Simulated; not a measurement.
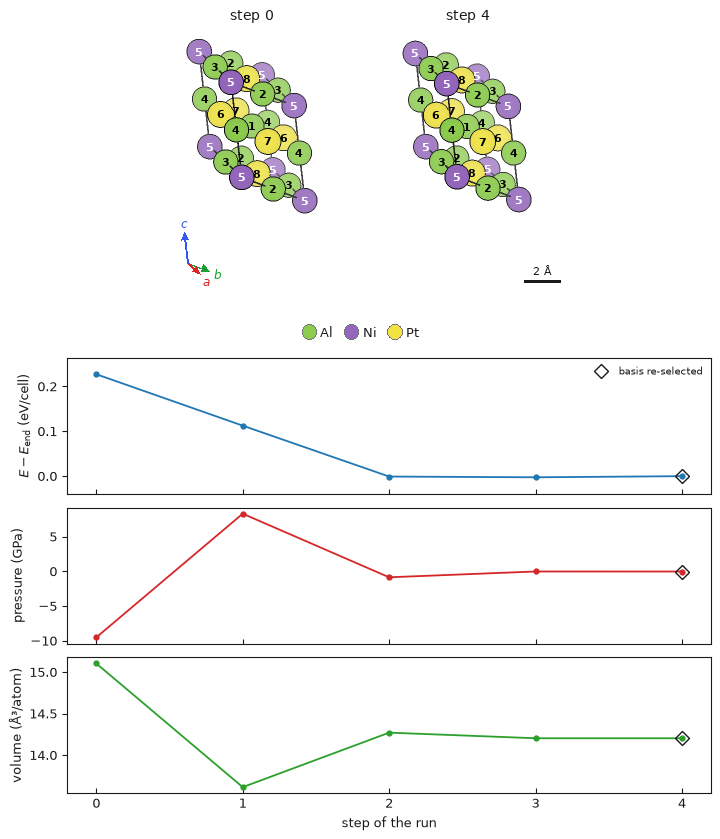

First and last geometry of a relaxation of crystalline Al$_{4}$NiPt$_{3}$ (a generated structure, set up in Im-3m) (coarse preliminary run), with the history of the run. Style: spheres-only. Shown: the cell of the calculation, slightly off an axis.

Level of theory: DFT PBE, scalar-relativistic, plane waves, PAW. (plane-wave cutoff 420 eV; k-point mesh 4 × 4 × 4; occupations gaussian; smearing width 0.1 eV; collinear spin; cell and atoms relaxed; force threshold 0.04 eV/Å; at most 70 steps)

Did the run converge, and what did it change?

It converged. The atoms keep their places relative to the cell (all moves are under 0.005 Å). Cell: a = b = c 5.394 → 5.285 Å (−2.0 %). Volume −6.0 %. Among the contacts that change: Al1–Pt6 2.697 → 2.642 Å, Al1–Ni5 2.697 → 2.642 Å. The space group stays Im-3m (No. 229). After 3 accepted moves (4 points after the start) the energy has fallen by 0.227 eV per cell of the calculation. All forces vanish by symmetry, so only the cell relaxes. The pressure goes from −9.50 to −0.02 GPa. The SCF was repeated once at an unchanged geometry on a basis and grid sized afresh for the cell, which shifted the energy by 2.5 meV per cell of the calculation at most. The program noted that the starting moments weren't kept.

Time and hardware: the PBE cell relaxation behind this (8 atoms in its input) took 26 s (wall time) on one thread of Intel Xeon 6975P-C (Granite Rapids), with a peak memory of 0.53 GiB. The command was `dft run input.yaml --threads 1 --pin off --max-ram 2560MiB --backend cpu --events-out ev --progress --plain --runs-dir out`. The host was shared, so the time is rough. The program was a development build.
